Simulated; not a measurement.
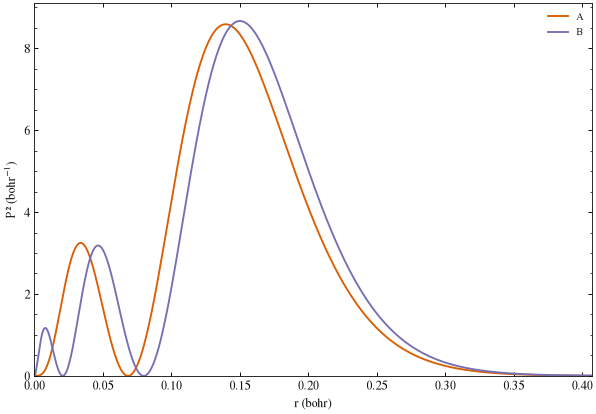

The neptunium ion Np⁷⁸⁺ in the configuration [Ne] 3s2 3p3. Level of theory: non-relativistic Kohn-Sham, LDA (Slater exchange, Perdew-Wang correlation), spin-unpolarised, spherical densities, point nucleus. Computed with the in-house radial solver.

```
Z 93
configuration [Ne] 3s2 3p3
relativity non-relativistic
functional lda,pw
spin unpolarised
nucleus point
```

The plot shows the radial probability densities P² of 3p and 3s.

Which curve belongs to which orbital?

A is 3p; B is 3s. 3p: outer maximum at 0.140 bohr, ⟨r⟩ = 0.147 bohr, 1 node, eigenvalue −10.11 keV; 3s: outer maximum at 0.150 bohr, ⟨r⟩ = 0.157 bohr, 2 nodes, eigenvalue −10.29 keV.

Timing: the run behind this took 0.04 s on one thread (processor not recorded).
